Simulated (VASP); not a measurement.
System: AlSi2P (interface cell).

The calculation's input:

```
  PREC = Accurate
  ENCUT = 220
  EDIFF = 1E-6
  ISMEAR = 0
  SIGMA = 0.05
  LREAL = False
  LASPH = True
  NELM = 100
  ALGO = Normal
  ISIF = 2
  LWAVE = False
  LCHARG = True
  GGA = CA
  LVHAR = True
  KPAR = 2
```

Run with:

```sh
cat potpaw_LDA.64/Al/POTCAR potpaw_LDA.64/P/POTCAR potpaw_LDA.64/Si/POTCAR > POTCAR
mpirun -np 8 vasp_std > vasp.out
```

Theory: Kohn-Sham DFT of a periodic cell, LDA, VASP PAW LDA potentials, recommended (VASP 6.6.1).

Question: What will maps of the valence pseudo-density show?

Answer: Si–P (2.28 Å): the density is about 0.64 e/Å³ at the midpoint.
Si–Si (2.35 Å): the density is about 0.57 e/Å³ at the midpoint.
Al–P (2.36 Å): ρ at the midpoint is about 0.51 e/Å³.
Al–Si (2.44 Å): ρ at the midpoint is about 0.46 e/Å³.

Question: Metal or insulator at this level of theory?

Answer: It is gapped, with a Kohn–Sham gap of 0.71 eV on the k-point mesh, an upper bound to the gap of this method.

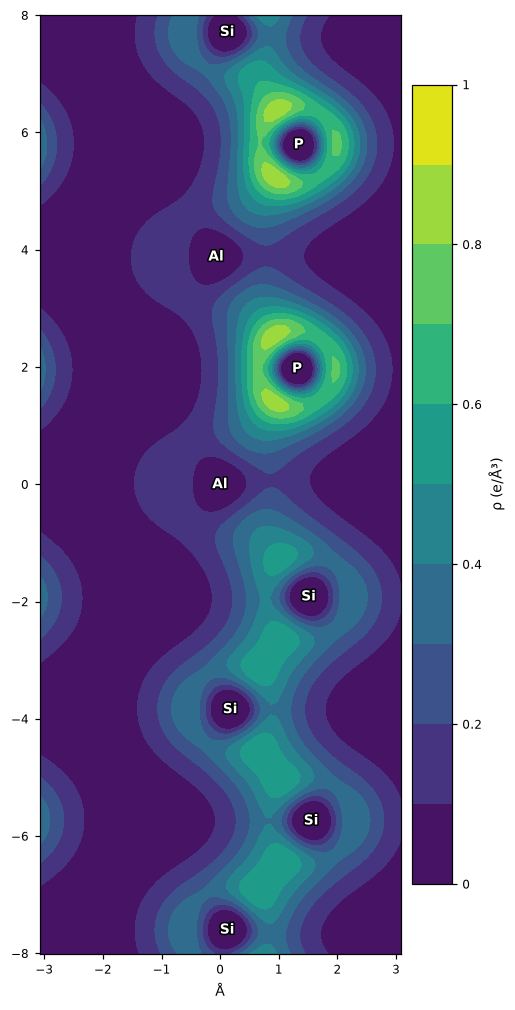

Computed valence pseudo-density on the (100) plane of the calculation cell. 

The VASP run behind this (16 atoms in its input) took 6 s of wall time on 8 MPI ranks of Intel Xeon Platinum 8488C (Sapphire Rapids). The host was shared with other jobs, which can slow a run.
